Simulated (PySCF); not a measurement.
Input file:

```
{"job": {"kind": "nmr", "xc": "PBE0", "basis": "pcSseg-1"}, "charge": 0, "multiplicity": 1}
C      3.170668    -0.813056     0.525420
C      2.106150    -0.260921     0.497172
P      0.566425     0.615799     0.558851
O      0.301486     1.400064     1.759752
O      0.593771     1.478816    -0.784203
C     -0.638427    -0.744298     0.193931
C     -2.009044    -0.168736     0.414092
F     -2.108979     1.065575    -0.109600
F     -2.980204    -0.897326    -0.164906
F     -2.328147    -0.071458     1.702606
H      4.099838    -1.306623     0.528282
H      0.249117     2.358667    -0.612091
H     -0.484391    -1.585110     0.868946
H     -0.538942    -1.071865    -0.840369
```

Command:

```sh
OMP_NUM_THREADS=1 python probes_run.py task.json out
```

Geometry: GFN2-xTB.

Computed with PBE0/pcSseg-1, SCF density, gas phase, non-relativistic in PySCF 2.14.0.

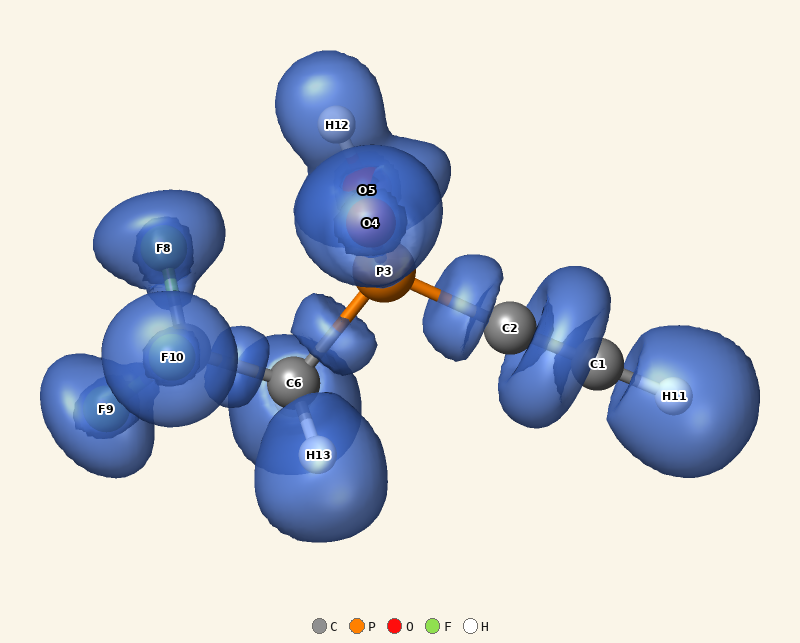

C4H4F3O2P. Isosurface of the electron localisation function at 0.75 (blue), seen across its widest extent. Core shells and regions of very low density are left out.

Q: Describe the localisation domains.

A: At this value the surface marks out two regions between bonded C–C atoms (shared pairs), two regions between bonded C–P atoms (shared pairs), three regions around hydrogen nuclei, three regions on F in which the atom's valence shell and bonds are merged, one region wrapped around O (its lone pairs, merged into a ring or cap) and one joined region spread over several atoms (H, O), in which their bonds and any lone pairs are merged. Profiles from the grid: C–C (1.20 Å): the ELF peaks at about 0.85 between the atoms; a short, multiple covalent bond. C–F (1.33 Å): the ELF peaks at about 0.85 between the atoms; a shared but strongly polarised pair.

The PBE0/pcSseg-1 NMR shielding run behind this (14 atoms in its input) took 41 s (wall time) on one thread of Arm Neoverse V1, with a peak memory of 0.91 GiB. The host was shared, so the time is rough.
